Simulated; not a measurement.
Geometry relaxation of SiH3O2

System: SiH3O2, multiplicity 2.
Method: B3LYP/def2-SVP, UKS.

Figures and captions count atoms from 1; the log counts them from 0 in places.

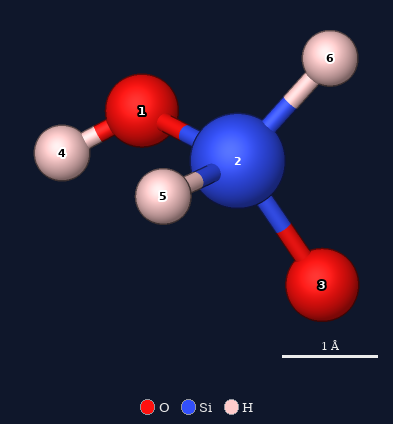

The input geometry (ball-and-stick view, seen at a tilt; atoms are numbered from 1 in the order of the input). Bond lengths as drawn: H–O 0.96 Å, H–Si 1.47 to 1.49 Å and O–Si 1.64 to 1.65 Å.

**Input file**
```yaml
crystal:
  periodic: [false, false, false]
  atoms:
    - {symbol: O, position_ang: [-0.307900, 1.144300, -1.642900]}
    - {symbol: Si, position_ang: [0.817700, 0.562000, -0.606400]}
    - {symbol: O, position_ang: [0.302400, -0.778100, 0.201800]}
    - {symbol: H, position_ang: [-0.998700, 1.706900, -1.290600]}
    - {symbol: H, position_ang: [1.170600, 1.605300, 0.391300]}
    - {symbol: H, position_ang: [1.964500, 0.123500, -1.421100]}
basis:
  gaussian:
    orbitals: def2-SVP
magnetization:
  spin_polarized: true
  initial_magnetization: 1
hamiltonian:
  xc: {name: B3LYP}
relax: {}
```

Launched with:
```bash
dft run input.yaml --threads 1 --pin off --max-ram 3480MiB --events-out events.jsonl --progress --plain --runs-dir runs
```

**Log**
```
The last accepted step is kept in runs//last_step.txt (removed where the run ends without a failure and the disk answers)
Functional definition: B3LYP
  name "B3LYP"
  parameter a0 = 0.2
  parameter ax = 0.72
  parameter ac = 0.81
  exchange = (1 - a0 - ax)*slater_x + ax*b88_x + a0*exact_x
  correlation = (1 - ac)*vwn_rpa_c + ac*lyp_c
612 factors; integrals over basis functions are off by at most 2.8e-4 eV
mean field evaluation 1: about -12005.2812 eV, gradient 4.9e1 eV
mean field evaluation 2: about -11965.0848 eV, gradient 1.1e2 eV
mean field evaluation 4: about -12014.1051 eV, gradient 1.4e1 eV
mean field evaluation 8: about -12014.9470 eV, gradient 1.5e-1 eV
mean field evaluation 16: about -12014.9473 eV, gradient 1.0e-3 eV
mean field evaluation 32: about -12014.7734 eV, gradient 3.4e0 eV
mean field -12014.94727907 eV, -441.5411684822 hartree, gradient 6.4e-6 eV, S^2 0.753617; 2 other end points of the search recorded, 0 dependent functions left out
the calculation of the forces begins
reference -12014.94746327 eV, -441.5411752514 hartree; 17, 16 occupied and 44, 45 virtual orbitals, 612 factors
relax step   1: F+E_penalty+E_count = -12014.94727907 eV  Δ(F+E_penalty+E_count) = +0.000e0 eV  max|allowed force component| = 6.741e-1 eV/Å  Δτ_max = 0.0000 Å  (64 SCF iters, accepted)
these checks for a lower state are left out or cut short: starts, cluster_reference, orbital_swaps, neighbouring_geometries, increment
612 factors; integrals over basis functions are off by at most 2.9e-4 eV
mean field -12014.98475540 eV, -441.5425457116 hartree, gradient 1.0e-5 eV, S^2 0.753659; 0 other end points of the search recorded, 0 dependent functions left out
the calculation of the forces begins
reference -12014.98493963 eV, -441.5425524822 hartree; 17, 16 occupied and 44, 45 virtual orbitals, 612 factors
relax step   2: F+E_penalty+E_count = -12014.98475540 eV  Δ(F+E_penalty+E_count) = -3.748e-2 eV  max|allowed force component| = 3.522e-1 eV/Å  Δτ_max = 0.0345 Å  (40 SCF iters, accepted)
these checks for a lower state are left out or cut short: starts, cluster_reference, orbital_swaps, neighbouring_geometries, increment
612 factors; integrals over basis functions are off by at most 3.1e-4 eV
mean field -12015.00140920 eV, -441.5431577276 hartree, gradient 1.2e-5 eV, S^2 0.753635; 0 other end points of the search recorded, 0 dependent functions left out
the calculation of the forces begins
reference -12015.00159361 eV, -441.5431645045 hartree; 17, 16 occupied and 44, 45 virtual orbitals, 612 factors
relax step   3: F+E_penalty+E_count = -12015.00140920 eV  Δ(F+E_penalty+E_count) = -1.665e-2 eV  max|allowed force component| = 1.010e-1 eV/Å  Δτ_max = 0.0476 Å  (40 SCF iters, accepted)
these checks for a lower state are left out or cut short: starts, cluster_reference, orbital_swaps, neighbouring_geometries, increment
612 factors; integrals over basis functions are off by at most 3.1e-4 eV
mean field -12015.00772849 eV, -441.5433899574 hartree, gradient 1.9e-5 eV, S^2 0.753693; 0 other end points of the search recorded, 0 dependent functions left out
the calculation of the forces begins
reference -12015.00791266 eV, -441.5433967254 hartree; 17, 16 occupied and 44, 45 virtual orbitals, 612 factors
relax step   4: F+E_penalty+E_count = -12015.00772849 eV  Δ(F+E_penalty+E_count) = -6.319e-3 eV  max|allowed force component| = 3.113e-1 eV/Å  Δτ_max = 0.0782 Å  (44 SCF iters, accepted)
these checks for a lower state are left out or cut short: starts, cluster_reference, orbital_swaps, neighbouring_geometries, increment
612 factors; integrals over basis functions are off by at most 3.1e-4 eV
mean field evaluation 64: about -12015.0081 eV, gradient 2.1e-2 eV
mean field -12015.00807757 eV, -441.5434027856 hartree, gradient 1.1e-5 eV, S^2 0.753750; 0 other end points of the search recorded, 0 dependent functions left out
the calculation of the forces begins
reference -12015.00826257 eV, -441.5434095844 hartree; 17, 16 occupied and 44, 45 virtual orbitals, 612 factors
relax step   5: F+E_penalty+E_count = -12015.00807757 eV  Δ(F+E_penalty+E_count) = -3.491e-4 eV  max|allowed force component| = 4.257e-1 eV/Å  Δτ_max = 0.0547 Å  (44 SCF iters, accepted)
these checks for a lower state are left out or cut short: starts, cluster_reference, orbital_swaps, neighbouring_geometries, increment
612 factors; integrals over basis functions are off by at most 3.1e-4 eV
mean field -12015.01069989 eV, -441.5434991541 hartree, gradient 8.8e-6 eV, S^2 0.753757; 0 other end points of the search recorded, 0 dependent functions left out
the calculation of the forces begins
reference -12015.01088554 eV, -441.5435059766 hartree; 17, 16 occupied and 44, 45 virtual orbitals, 612 factors
relax step   6: F+E_penalty+E_count = -12015.01069989 eV  Δ(F+E_penalty+E_count) = -2.622e-3 eV  max|allowed force component| = 8.008e-2 eV/Å  Δτ_max = 0.0500 Å  (39 SCF iters, accepted)
these checks for a lower state are left out or cut short: starts, cluster_reference, orbital_swaps, neighbouring_geometries, increment
612 factors; integrals over basis functions are off by at most 3.1e-4 eV
mean field -12015.01224160 eV, -441.5435558108 hartree, gradient 2.2e-5 eV, S^2 0.753743; 0 other end points of the search recorded, 0 dependent functions left out
the calculation of the forces begins
reference -12015.01242647 eV, -441.5435626047 hartree; 17, 16 occupied and 44, 45 virtual orbitals, 612 factors
relax step   7: F+E_penalty+E_count = -12015.01224160 eV  Δ(F+E_penalty+E_count) = -1.542e-3 eV  max|allowed force component| = 3.840e-2 eV/Å  Δτ_max = 0.0387 Å  (40 SCF iters, accepted)
these checks for a lower state are left out or cut short: starts, cluster_reference, orbital_swaps, neighbouring_geometries, increment
612 factors; integrals over basis functions are off by at most 3.1e-4 eV
mean field evaluation 96: about -12015.0126 eV, gradient 1.9e-5 eV
mean field -12015.01257888 eV, -441.5435682057 hartree, gradient 1.9e-5 eV, S^2 0.753734; 0 other end points of the search recorded, 0 dependent functions left out
the calculation of the forces begins
reference -12015.01276387 eV, -441.5435750039 hartree; 17, 16 occupied and 44, 45 virtual orbitals, 612 factors
relax step   8: F+E_penalty+E_count = -12015.01257888 eV  Δ(F+E_penalty+E_count) = -3.373e-4 eV  max|allowed force component| = 7.804e-3 eV/Å  Δτ_max = 0.0093 Å  (35 SCF iters, accepted)
612 factors; integrals over basis functions are off by at most 3.1e-4 eV
mean field evaluation 128: about -12015.0058 eV, gradient 1.2e0 eV
```

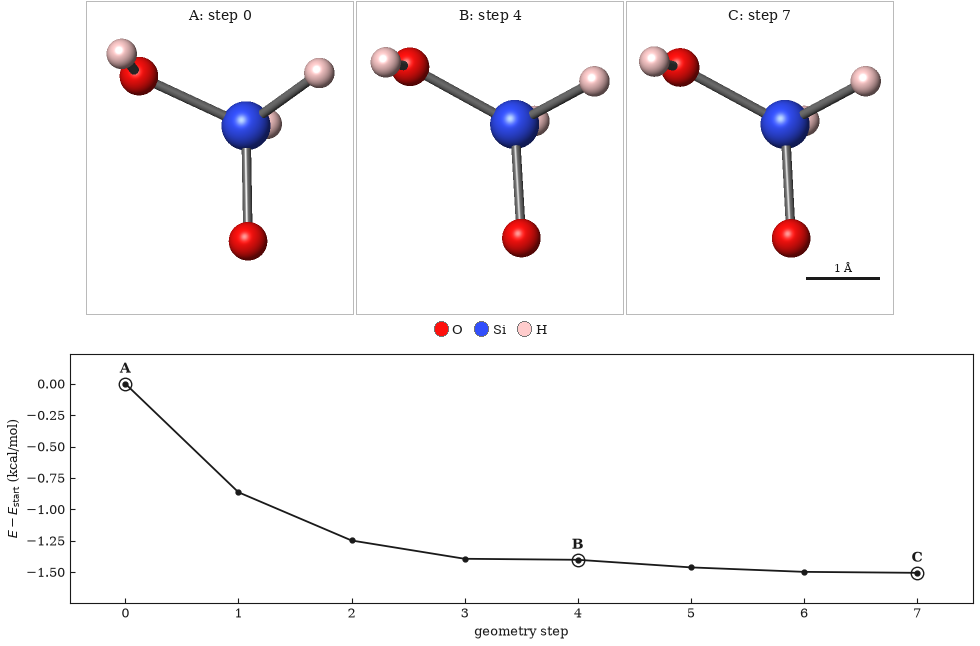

Frames of the relaxation (ball-and-stick view, seen at a tilt) above the curves, on which the letters mark them (the first geometry is step 0 here and step 1 in the log).

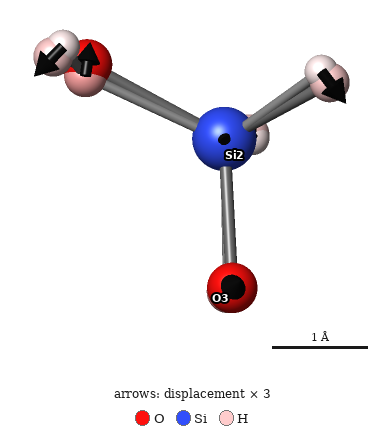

Start (faint) and end (solid) with the displacements as black arrows, magnified 3 times (ball-and-stick view, seen at a tilt). The two geometries are laid on each other by the best rigid fit. The largest moves after the best rigid fit, 0.15 Å, are those of H4 and H5. By element the largest moves are H 0.15 Å, O 0.13 Å, Si 0.03 Å. Among the contacts that change: Si2–O3 1.648 → 1.671 Å, O1–Si2 1.637 → 1.656 Å, Si2–H5 1.486 → 1.500 Å, Si2–H6 1.473 → 1.483 Å. Among the angles that change: O3–Si2–H5 108.4° → 98.6°, O3–Si2–H6 105.8° → 110.9°, O1–Si2–O3 112.6° → 116.5°. The energy falls by 1.51 kcal/mol in 7 geometry steps. The largest force component goes from 0.67 to 0.0078 eV/Å. (Atoms are counted from 1 in the order of the input.)

```
mean field -12015.01257888 eV, -441.5435682057 hartree, gradient 1.9e-5 eV, S^2 0.753734; 3 other end points of the search recorded, 0 dependent functions left out
the calculation of the forces begins
reference -12015.01276387 eV, -441.5435750039 hartree; 17, 16 occupied and 44, 45 virtual orbitals, 612 factors
Total energy: -12015.01276387 eV, -441.5435750039 hartree
Atom 0 at    -0.259495     1.248583    -1.686973 Å, force    -0.007804     0.001799     0.000364 eV/Å
Atom 1 at     0.825844     0.571349    -0.636202 Å, force     0.006906     0.002288    -0.000543 eV/Å
Atom 2 at     0.268551    -0.698346     0.296969 Å, force    -0.002418    -0.002098    -0.001003 eV/Å
Atom 3 at    -1.086064     1.596608    -1.330467 Å, force     0.002764    -0.001829    -0.001439 eV/Å
Atom 4 at     1.231886     1.500263     0.469248 Å, force     0.000073     0.002790     0.003004 eV/Å
Atom 5 at     1.967878     0.145443    -1.480477 Å, force     0.000479    -0.002950    -0.000382 eV/Å
Dipole moment:    -0.086562     0.323842    -0.008619 e Å
```

**Trajectory as extended XYZ (Å, eV, eV/Å), 8 frames, from step=1 to step=8**
```
6
Properties=species:S:1:pos:R:3:forces:R:3 step=1 energy=-12014.94728
O    -0.3079    1.1443   -1.6429   -0.1472   0.2668  -0.6245
Si    0.8177    0.5620   -0.6064    0.1087   0.3849  -0.2256
O     0.3024   -0.7781    0.2018   -0.0093  -0.6741   0.6466
H    -0.9987    1.7069   -1.2906   -0.2666   0.1621   0.0616
H     1.1706    1.6053    0.3913    0.0856  -0.0227   0.2445
H     1.9645    0.1235   -1.4211    0.2289  -0.1171  -0.1027
6
Properties=species:S:1:pos:R:3:forces:R:3 step=2 energy=-12014.98475
O    -0.3168    1.1601   -1.6610   -0.0455   0.1939  -0.2634
Si    0.8087    0.5654   -0.6154    0.1358   0.1403  -0.1230
O     0.3242   -0.7793    0.2286   -0.0169  -0.3080   0.3522
H    -1.0191    1.7168   -1.3097   -0.0904   0.0182   0.0092
H     1.1811    1.5821    0.4134   -0.0069  -0.0352   0.0866
H     1.9704    0.1187   -1.4237    0.0239  -0.0092  -0.0616
6
Properties=species:S:1:pos:R:3:forces:R:3 step=3 energy=-12015.00141
O    -0.3057    1.1863   -1.6805    0.0047   0.0726   0.0454
Si    0.8085    0.5645   -0.6234    0.0361  -0.1010  -0.0323
O     0.3419   -0.7726    0.2722   -0.0128   0.0853   0.0096
H    -1.0340    1.7138   -1.3271    0.0428  -0.0834  -0.0236
H     1.1741    1.5532    0.4409   -0.0086  -0.0317  -0.0079
H     1.9637    0.1186   -1.4501   -0.0622   0.0581   0.0088
6
Properties=species:S:1:pos:R:3:forces:R:3 step=4 energy=-12015.00773
O    -0.2724    1.2254   -1.6959    0.1822  -0.0991  -0.0445
Si    0.8128    0.5704   -0.6326    0.1399  -0.1306   0.0212
O     0.3010   -0.7295    0.2902   -0.0359   0.0736  -0.0233
H    -1.0513    1.6381   -1.3177   -0.3113   0.1479   0.0588
H     1.2020    1.5220    0.4569   -0.0187   0.0089   0.0093
H     1.9566    0.1375   -1.4687    0.0439  -0.0007  -0.0217
6
Properties=species:S:1:pos:R:3:forces:R:3 step=5 energy=-12015.00808
O    -0.2520    1.2539   -1.6990   -0.4257   0.1176   0.2430
Si    0.8277    0.5675   -0.6459   -0.0253  -0.0218   0.0828
O     0.2656   -0.6917    0.3033    0.0149   0.0533  -0.0833
H    -1.0784    1.5918   -1.3073    0.3714  -0.1398  -0.2422
H     1.2132    1.4988    0.4647    0.0385   0.0058   0.0107
H     1.9725    0.1435   -1.4837    0.0262  -0.0151  -0.0110
6
Properties=species:S:1:pos:R:3:forces:R:3 step=6 energy=-12015.01070
O    -0.2454    1.2751   -1.6766   -0.0207  -0.0574   0.0013
Si    0.8300    0.5732   -0.6294   -0.0645   0.0801  -0.0776
O     0.2515   -0.6954    0.2936    0.0213   0.0223  -0.0086
H    -1.1030    1.5634   -1.3403    0.0333   0.0079   0.0167
H     1.2517    1.5026    0.4675    0.0094  -0.0244   0.0541
H     1.9638    0.1450   -1.4827    0.0212  -0.0284   0.0140
6
Properties=species:S:1:pos:R:3:forces:R:3 step=7 energy=-12015.01224
O    -0.2599    1.2495   -1.6894   -0.0022   0.0008  -0.0066
Si    0.8261    0.5718   -0.6404    0.0191  -0.0277   0.0384
O     0.2712   -0.6917    0.3019   -0.0149  -0.0128  -0.0168
H    -1.0855    1.5962   -1.3297   -0.0079   0.0029  -0.0018
H     1.2276    1.4930    0.4732    0.0120   0.0269  -0.0103
H     1.9689    0.1450   -1.4834   -0.0062   0.0100  -0.0030
6
Properties=species:S:1:pos:R:3:forces:R:3 step=8 energy=-12015.01258
O    -0.2595    1.2486   -1.6870   -0.0078   0.0018   0.0004
Si    0.8258    0.5713   -0.6362    0.0069   0.0023  -0.0005
O     0.2686   -0.6983    0.2970   -0.0024  -0.0021  -0.0010
H    -1.0861    1.5966   -1.3305    0.0028  -0.0018  -0.0014
H     1.2319    1.5003    0.4692    0.0001   0.0028   0.0030
H     1.9679    0.1454   -1.4805    0.0005  -0.0029  -0.0004
```

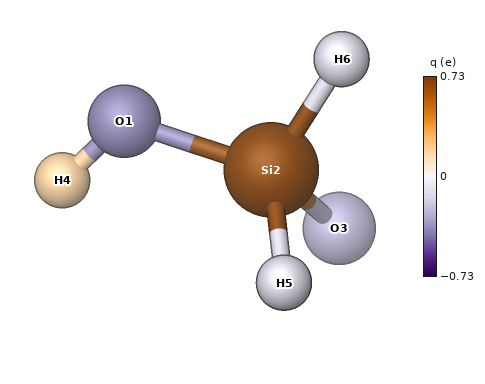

Mulliken charges, as the colour of each atom (ball-and-stick view, seen at a tilt; atoms are numbered from 1 in the order of the input). By element: O −0.39 to −0.31, Si +0.70 and H −0.10 to +0.19 e.

**Results in brief**

| quantity | value |
| --- | --- |
| outcome | converged |
| total energy | −441.543575 hartree |
| basis functions | 61 |
| largest force | 0.008 eV/Å |
| ⟨S²⟩ | 0.754 |
| SCF solution under orbital rotations | stable |
| dipole moment | 1.61 D |
| hardware | 1 thread of Arm Neoverse V1, 24 GiB of memory available, shared host |
| wall time | 25 s |
| peak memory | 0.14 GiB |
